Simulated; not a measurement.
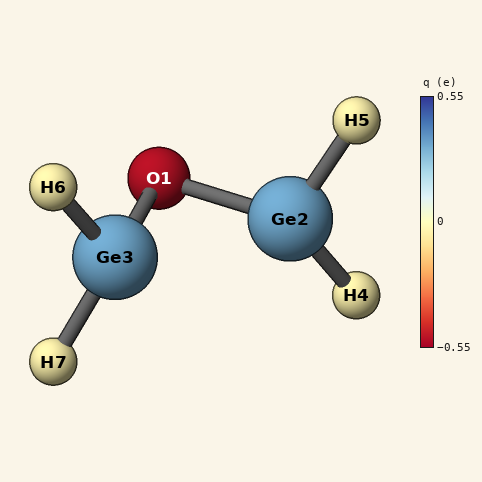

Atoms are coloured by their Mulliken charges. Computed geometry: PBE-D4/def2-SVP optimisation. No frequency run is at hand to confirm it as a minimum. Level of theory: RKS PBE-D4/def2-SVP.

Give the Mulliken charges atom by atom.

```tsv
atom	value (e)
O1	−0.50
Ge2	0.33
Ge3	0.33
H4	−0.04
H5	−0.04
H6	−0.04
H7	−0.04
```

Mulliken values depend strongly on the basis set and can even reverse the polarity of a bond.

Time and hardware: the run behind this (7 atoms in its input) took 11 s (wall time) on 2 threads of Arm Neoverse V1. The host was shared with other jobs. The program was a development build.
